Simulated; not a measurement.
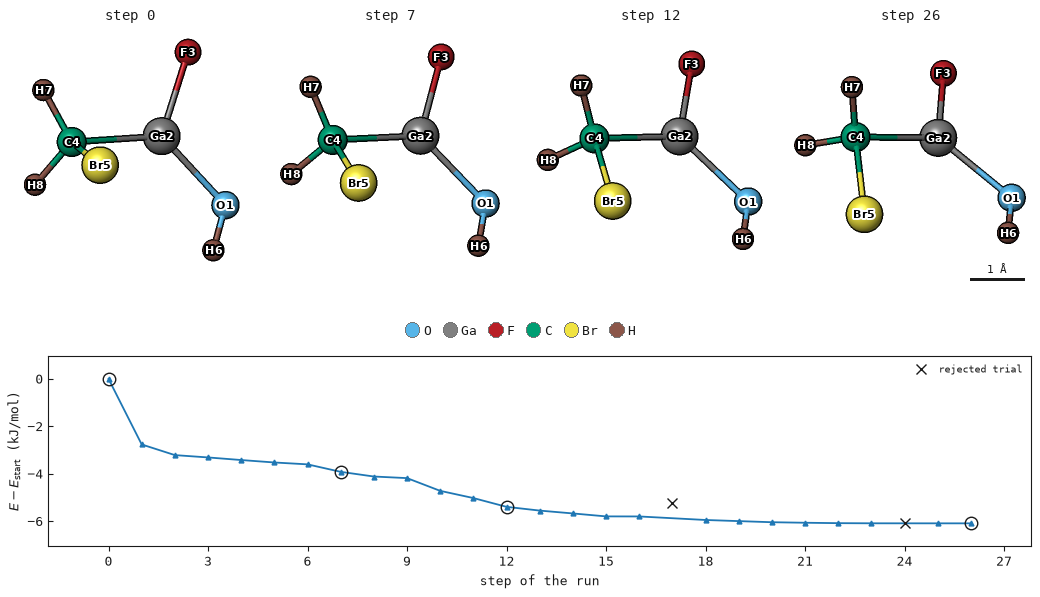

Frames of a relaxation of CH$_{3}$BrFGaO, marked on the history of the run. The picture is a ball-and-stick view, seen at a tilt.

The start comes from PBE-D4/def2-SVP.

Computed with RKS PBE0-D4/def2-TZVP. (force threshold 0.005 eV/Å; at most 150 steps)

Q: What happens along the run?

A: Over 24 accepted moves (26 points after the start) the energy falls by 6.09 kJ/mol. The largest force component goes from 0.66 to 0.0014 eV/Å. The line search rejected the trial steps at points 17, 24 of the run, counted from 0. The forces were under the threshold at step 22 (counted from 0), but the run went on from there. The largest move after the best rigid fit is that of Br5, 1.08 Å. By element the largest moves are Br 1.08 Å, F 0.95 Å, H 0.80 Å, O 0.33 Å, Ga 0.14 Å, C 0.13 Å. Among the contacts that change: C4–Br5 1.972 → 1.944 Å, O1–Ga2 1.792 → 1.767 Å, Ga2–F3 1.767 → 1.749 Å, C4–H7 1.104 → 1.088 Å. Bond angles that change, for instance: Ga2–C4–Br5 106.0° → 109.7°. Among other motions, groups turn about Ga2–C4 by about 65°. From step 0 to 7: Br5 moves most (0.35 Å), energy −3.92 kJ/mol. From step 7 to 12: Br5 moves most (0.39 Å), energy −1.48 kJ/mol. From step 12 to 26: Br5 moves most (0.35 Å), energy −0.70 kJ/mol.

Timing: the PBE0-D4/def2-TZVP relaxation behind this (8 atoms in its input) took 2.3 min of wall time on 4 threads of Arm Neoverse V1. Launch command: `dft run in.yaml --threads 4 --pin off --events-out ev --progress --plain --max-ram 10444MiB`. The host was shared, and the program was a development build.
